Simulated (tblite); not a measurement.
## C₂H₇FNSi₂: geometry relaxation (part 4 of 4)

C₂H₇FNSi₂, multiplicity 2; GFN2-xTB geometry optimisation, gas phase (tblite 0.8.0). It belongs to a series of runs on one base structure; here: H removed from Si.

Geometry of the input (Å):
```
C  -2.4384  1.1850  -0.1431
N  -1.3560  0.6697  0.2497
Si -0.7667  -0.8925  -0.3593
F  -1.1048  -1.1089  -2.0069
Si 1.4050  -1.0737  0.0723
C  2.2886  0.4180  -0.6072
H  -3.0875  0.7084  -0.8941
H  -2.7387  2.1504  0.2839
H  -1.4784  -1.9630  0.3684
H  1.9139  -2.2541  -0.6260
H  1.5835  1.2493  -0.7786
H  2.7428  0.1644  -1.5765
H  3.0324  0.7474  0.1578
```

Trajectory as extended XYZ, continued:
```
13
Properties=species:S:1:pos:R:3:forces:R:3 step=173 energy=-515.55516
C    -2.4767    1.1057   -0.8455   -0.0070   0.0110   0.0100
N    -1.6594    0.4995   -0.0998   -0.0090  -0.0060   0.0410
Si   -0.8626   -0.9960   -0.0550    0.0200   0.0190   0.0150
F    -1.5614   -2.2233   -0.8678   -0.0110   0.0020  -0.0180
Si    1.2085   -0.8360   -1.0041    0.0030  -0.0130  -0.0040
C     2.4598    0.2284   -0.0410   -0.0010   0.0080   0.0400
H    -3.0114    0.6405   -1.6741   -0.0250   0.0200  -0.0370
H    -2.6907    2.1540   -0.6538    0.0120  -0.0370  -0.0200
H    -0.9537   -1.4195    1.3320   -0.0080   0.0040   0.0190
H     1.3938   -0.5091   -2.4337   -0.0010   0.0010  -0.0080
H     2.1802    0.3033    1.0082    0.0310  -0.0270  -0.0420
H     2.5066    1.2397   -0.4378   -0.0080  -0.0070   0.0020
H     3.4627   -0.1866   -0.0872    0.0040   0.0250   0.0030
13
Properties=species:S:1:pos:R:3:forces:R:3 step=177 energy=-515.55952
C    -2.5101    1.0827   -0.8898   -0.0060   0.0220  -0.0220
N    -1.7082    0.5044   -0.1088    0.0600  -0.0280   0.0240
Si   -0.8499   -0.9593   -0.0362   -0.0260   0.0620  -0.0240
F    -1.5441   -2.2164   -0.8080    0.0030  -0.0060   0.0150
Si    1.2049   -0.8095   -1.0281   -0.0500  -0.0240   0.0470
C     2.4883    0.1726   -0.0247    0.0540  -0.0020  -0.0980
H    -2.9847    0.6140   -1.7525   -0.0130  -0.0350  -0.0300
H    -2.7733    2.1193   -0.7038   -0.0060   0.0210   0.0140
H    -0.9212   -1.3164    1.3701   -0.0050  -0.0420   0.0150
H     1.3506   -0.3522   -2.4230    0.0050  -0.0040  -0.0810
H     2.2673    0.1257    1.0342    0.0420  -0.0510   0.1340
H     2.4722    1.2188   -0.3103   -0.0110   0.1130  -0.0220
H     3.5039   -0.1832   -0.1790   -0.0450  -0.0240   0.0300
13
Properties=species:S:1:pos:R:3:forces:R:3 step=180 energy=-515.56350
C    -2.5157    1.0737   -0.9196   -0.0020  -0.0510  -0.0140
N    -1.7123    0.5134   -0.1241   -0.0260   0.0570  -0.0370
Si   -0.8567   -0.9467   -0.0271    0.0200  -0.0260  -0.0040
F    -1.5470   -2.2247   -0.7681    0.0090   0.0060   0.0040
Si    1.1888   -0.7764   -1.0339   -0.0150   0.0120   0.0210
C     2.4986    0.1580   -0.0147   -0.0080   0.0520   0.0760
H    -3.0028    0.5777   -1.7629    0.0280   0.0070   0.0280
H    -2.7687    2.1175   -0.7657   -0.0110   0.0230   0.0120
H    -0.9046   -1.2961    1.3820   -0.0190  -0.0120   0.0140
H     1.3186   -0.2736   -2.4190    0.0070  -0.0190  -0.0120
H     2.3259    0.0438    1.0560    0.0260  -0.0130  -0.1190
H     2.4649    1.2243   -0.2377    0.0230  -0.0680   0.0310
H     3.5067   -0.1902   -0.2249   -0.0320   0.0320  -0.0010
13
Properties=species:S:1:pos:R:3:forces:R:3 step=184 energy=-515.56655
C    -2.5164    1.0678   -0.9475    0.0070  -0.0010   0.0130
N    -1.7264    0.5159   -0.1333   -0.0020   0.0260  -0.0340
Si   -0.8590   -0.9362   -0.0138    0.0060  -0.0180   0.0190
F    -1.5429   -2.2285   -0.7335   -0.0030  -0.0130  -0.0110
Si    1.1814   -0.7677   -1.0295   -0.0060   0.0120   0.0110
C     2.5004    0.1481   -0.0068   -0.0060   0.0040  -0.0210
H    -2.9863    0.5692   -1.7981    0.0230  -0.0160   0.0200
H    -2.7729    2.1127   -0.8029   -0.0220   0.0110   0.0050
H    -0.9008   -1.2727    1.3998   -0.0250   0.0080  -0.0030
H     1.3058   -0.2395   -2.4052    0.0030  -0.0190  -0.0230
H     2.3855   -0.0457    1.0561   -0.0100   0.0100   0.0060
H     2.4193    1.2219   -0.1612    0.0080  -0.0050   0.0450
H     3.5081   -0.1450   -0.2838    0.0260   0.0010  -0.0280
13
Properties=species:S:1:pos:R:3:forces:R:3 step=187 energy=-515.56876
C    -2.5144    1.0657   -0.9640    0.0100   0.0180   0.0140
N    -1.7201    0.5213   -0.1490   -0.0190   0.0330  -0.0340
Si   -0.8571   -0.9317   -0.0085    0.0020   0.0130   0.0220
F    -1.5359   -2.2345   -0.7128   -0.0140  -0.0240  -0.0130
Si    1.1812   -0.7682   -1.0290   -0.0040  -0.0010   0.0330
C     2.4982    0.1440   -0.0017   -0.0320   0.0240   0.0000
H    -2.9891    0.5570   -1.8064    0.0220   0.0010   0.0300
H    -2.7684    2.1143   -0.8295   -0.0090  -0.0410  -0.0050
H    -0.9102   -1.2422    1.4109   -0.0140  -0.0010  -0.0140
H     1.3088   -0.2409   -2.4032    0.0000  -0.0060  -0.0430
H     2.4165   -0.1007    1.0538   -0.0040   0.0120   0.0090
H     2.3808    1.2213   -0.1032    0.0070  -0.0230   0.0350
H     3.5053   -0.1049   -0.3172    0.0550  -0.0050  -0.0340
13
Properties=species:S:1:pos:R:3:forces:R:3 step=191 energy=-515.57050
C    -2.5318    1.0587   -1.0045    0.0530  -0.0680   0.0300
N    -1.7200    0.5531   -0.1802   -0.0560   0.0240  -0.0580
Si   -0.8545   -0.8967    0.0024   -0.0420   0.0140   0.0020
F    -1.5364   -2.2245   -0.6571    0.0080   0.0300   0.0020
Si    1.1821   -0.7617   -1.0265    0.0490   0.0310   0.0270
C     2.5113    0.1252    0.0127    0.0230   0.0520   0.1020
H    -3.0040    0.5111   -1.8243    0.0200   0.0200   0.0360
H    -2.8053    2.1056   -0.9045    0.0120  -0.0310   0.0070
H    -0.9129   -1.1668    1.4306   -0.0060   0.0100  -0.0260
H     1.3193   -0.2452   -2.4070   -0.0060  -0.0040   0.0200
H     2.5195   -0.2412    1.0420    0.0030   0.0660  -0.1650
H     2.3165    1.2006    0.0508    0.0560  -0.1810  -0.0100
H     3.5118   -0.0176   -0.3942   -0.1120   0.0360   0.0340
13
Properties=species:S:1:pos:R:3:forces:R:3 step=194 energy=-515.57210
C    -2.5338    1.0557   -1.0060    0.0110  -0.0360   0.0120
N    -1.7216    0.5606   -0.1775   -0.0140   0.0150  -0.0220
Si   -0.8554   -0.8885    0.0041   -0.0030   0.0090  -0.0010
F    -1.5417   -2.2091   -0.6621   -0.0030   0.0000  -0.0060
Si    1.1840   -0.7627   -1.0206    0.0140   0.0060  -0.0020
C     2.5136    0.1246    0.0133    0.0540   0.0100   0.0480
H    -3.0037    0.4999   -1.8202    0.0080   0.0060   0.0060
H    -2.8132    2.1008   -0.9132    0.0030   0.0010   0.0060
H    -0.9131   -1.1614    1.4306   -0.0100   0.0030  -0.0010
H     1.3236   -0.2585   -2.4050   -0.0050   0.0020   0.0150
H     2.5316   -0.2497    1.0361    0.0070   0.0300  -0.0640
H     2.3138    1.1947    0.0622    0.0210  -0.0590  -0.0100
H     3.5117   -0.0057   -0.4013   -0.0840   0.0130   0.0190
13
Properties=species:S:1:pos:R:3:forces:R:3 step=198 energy=-515.57271
C    -2.5496    1.0485   -1.0101   -0.0030   0.0150   0.0140
N    -1.7272    0.5721   -0.1814    0.0030   0.0060  -0.0070
Si   -0.8548   -0.8728    0.0049    0.0000  -0.0130  -0.0080
F    -1.5410   -2.1921   -0.6646   -0.0030  -0.0040   0.0030
Si    1.1856   -0.7562   -1.0169    0.0110   0.0040  -0.0170
C     2.5265    0.1130    0.0168    0.0100  -0.0020  -0.0090
H    -3.0198    0.4794   -1.8141    0.0040  -0.0030  -0.0070
H    -2.8372    2.0925   -0.9260   -0.0040  -0.0070  -0.0040
H    -0.9151   -1.1414    1.4314   -0.0110  -0.0030   0.0120
H     1.3253   -0.2384   -2.3966   -0.0060  -0.0030   0.0150
H     2.5574   -0.2716    1.0328    0.0010   0.0050   0.0050
H     2.3293    1.1810    0.0770    0.0080   0.0040   0.0070
H     3.5162   -0.0135   -0.4127   -0.0090   0.0000  -0.0040
13
Properties=species:S:1:pos:R:3:forces:R:3 step=201 energy=-515.57298
C    -2.5547    1.0449   -1.0121    0.0010   0.0120  -0.0130
N    -1.7286    0.5727   -0.1856    0.0070  -0.0040   0.0160
Si   -0.8562   -0.8721    0.0056    0.0060   0.0030   0.0100
F    -1.5397   -2.1944   -0.6597   -0.0050  -0.0090  -0.0070
Si    1.1849   -0.7488   -1.0157   -0.0040   0.0030  -0.0040
C     2.5349    0.1078    0.0169    0.0040   0.0070  -0.0060
H    -3.0210    0.4734   -1.8164   -0.0060  -0.0060  -0.0100
H    -2.8469    2.0877   -0.9304   -0.0020  -0.0020   0.0040
H    -0.9266   -1.1374    1.4327   -0.0020   0.0000   0.0040
H     1.3135   -0.2077   -2.3870   -0.0020  -0.0050   0.0020
H     2.5732   -0.2813    1.0310   -0.0070   0.0040  -0.0020
H     2.3424    1.1768    0.0825    0.0120  -0.0070   0.0110
H     3.5203   -0.0209   -0.4215   -0.0010   0.0020  -0.0030
13
Properties=species:S:1:pos:R:3:forces:R:3 step=205 energy=-515.57318
C    -2.5522    1.0411   -1.0162   -0.0060  -0.0050   0.0050
N    -1.7354    0.5709   -0.1791    0.0050  -0.0090   0.0020
Si   -0.8591   -0.8724    0.0124    0.0070   0.0080   0.0020
F    -1.5402   -2.1936   -0.6585    0.0000   0.0000   0.0010
Si    1.1800   -0.7414   -1.0126    0.0010   0.0100   0.0080
C     2.5400    0.1081    0.0141    0.0040  -0.0080   0.0010
H    -3.0033    0.4692   -1.8293    0.0000   0.0030  -0.0060
H    -2.8558    2.0802   -0.9318    0.0020   0.0030  -0.0020
H    -0.9311   -1.1398    1.4388   -0.0050  -0.0020   0.0030
H     1.2935   -0.1904   -2.3807    0.0050   0.0000  -0.0070
H     2.5864   -0.2902    1.0245   -0.0020   0.0010  -0.0050
H     2.3514    1.1765    0.0930   -0.0020   0.0020   0.0000
H     3.5215   -0.0178   -0.4342   -0.0080  -0.0030  -0.0010
13
Properties=species:S:1:pos:R:3:forces:R:3 step=208 energy=-515.57325
C    -2.5548    1.0396   -1.0171    0.0000   0.0080  -0.0030
N    -1.7402    0.5688   -0.1782    0.0000  -0.0040   0.0050
Si   -0.8595   -0.8711    0.0150    0.0010   0.0000  -0.0030
F    -1.5377   -2.1940   -0.6557    0.0010  -0.0010   0.0020
Si    1.1782   -0.7372   -1.0116    0.0010   0.0080  -0.0030
C     2.5417    0.1074    0.0136   -0.0030  -0.0020   0.0010
H    -2.9992    0.4711   -1.8364   -0.0010  -0.0020   0.0010
H    -2.8606    2.0779   -0.9301   -0.0010   0.0000  -0.0020
H    -0.9331   -1.1378    1.4414   -0.0030  -0.0020   0.0040
H     1.2933   -0.1860   -2.3800    0.0010  -0.0020   0.0010
H     2.5913   -0.2944    1.0222    0.0000  -0.0020   0.0000
H     2.3560    1.1761    0.0972   -0.0010  -0.0020  -0.0030
H     3.5202   -0.0199   -0.4399    0.0060   0.0010   0.0000
```

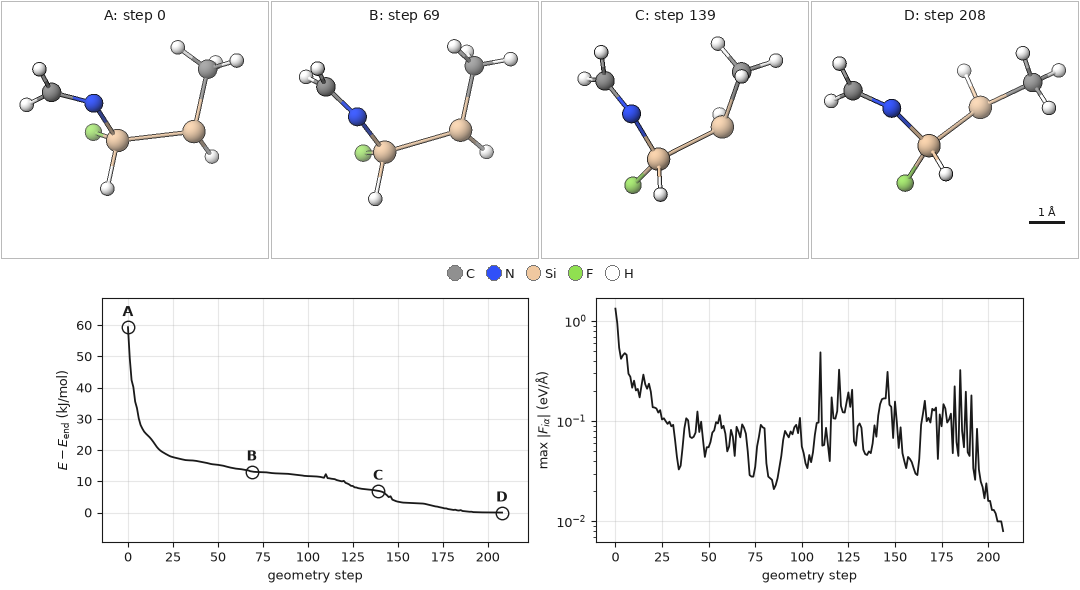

**Figure 1.** Frames of the relaxation (ball-and-stick view, seen at a tilt) above the curves, on which the letters mark them (steps are counted from 0).

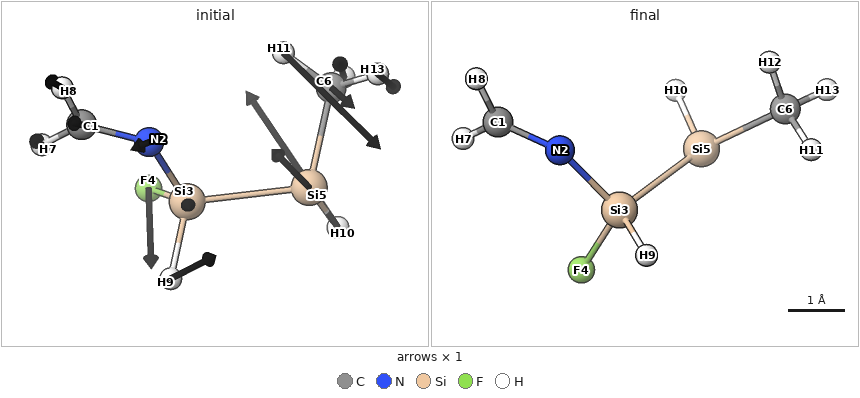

**Figure 2.** Before (left) and after (right) the relaxation, at one scale (ball-and-stick view, seen at a tilt). The black arrows give the displacements, at true length. The energy falls by 59.4 kJ/mol in 208 geometry steps. Largest force component: 1.3 eV/Å at the start, 0.008 eV/Å at the end. The atom that moves furthest after the best rigid fit is H10 (3.08 Å). Largest moves by element: H 3.08 Å, F 1.69 Å, Si 1.38 Å, C 0.60 Å, N 0.41 Å. Among the contacts that change: N2–Si3 1.777 → 1.699 Å, Si3–F4 1.696 → 1.631 Å, Si3–Si5 2.222 → 2.286 Å, Si5–C6 1.862 → 1.904 Å. Among the angles that change: C1–N2–Si3 122.5° → 136.7°, Si5–Si3–H9 108.4° → 119.8°, F4–Si3–Si5 111.9° → 103.5°. (Atoms are counted from 1 in the order of the input.)

Summary:

```csv
quantity,value
outcome,converged
total energy,−515.5733 eV
hardware,"1 CPU thread, shared host"
wall time,1.4 s
peak memory,0.18 GiB
```

Hardware used: one thread of Arm Neoverse V1. The machine was shared with other jobs.
